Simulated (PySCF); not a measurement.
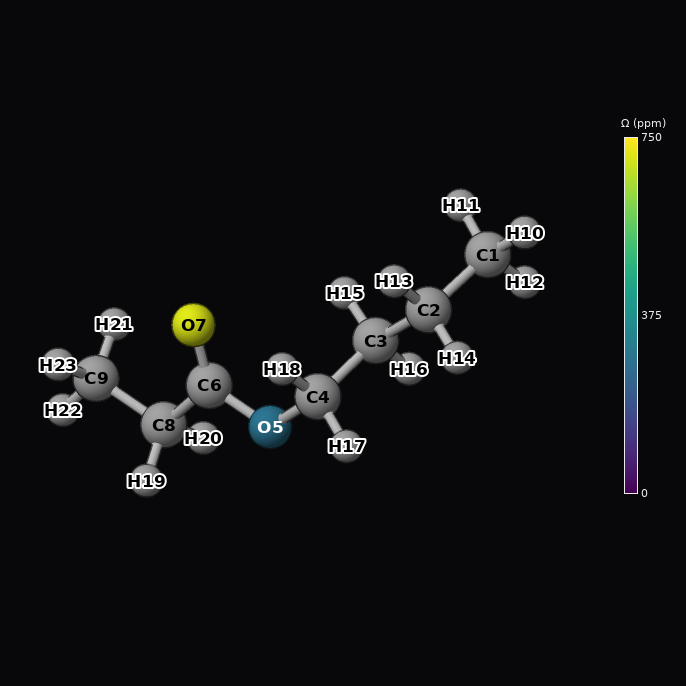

The O atoms are coloured by the span of their shielding tensor. The geometry was computed by an optimisation with PBE0-D3(BJ)/def2-SVP. No frequency run is at hand to confirm it as a minimum. Method: GIAO PBE0/pcSseg-1 NMR shielding, non-relativistic, IEF-PCM tetrahydrofuran (PySCF 2.14.0). Principal shieldings σ11 ≤ σ22 ≤ σ33, span Ω = σ33 − σ11, skew κ = 3(σiso − σ22)/Ω.

Question. Which O atom has the most anisotropic shielding?

Answer. O7, with a span of 706 ppm.

Give the shielding tensors of the O atoms.

```json
{"atom": "O5", "σ11": "−56.6", "σ22": "195.6", "σ33": "225.7", "σiso": "121.6", "Ω": "282.3", "κ": "−0.79"}
{"atom": "O7", "σ11": "−368.8", "σ22": "−189.0", "σ33": "337.5", "σiso": "−73.4", "Ω": "706.3", "κ": "0.49"}
```

Shieldings and span in ppm.

Run time: the PBE0/pcSseg-1 NMR shielding run behind this (23 atoms in its input) needed 2 min (wall time) on one thread (processor not recorded).
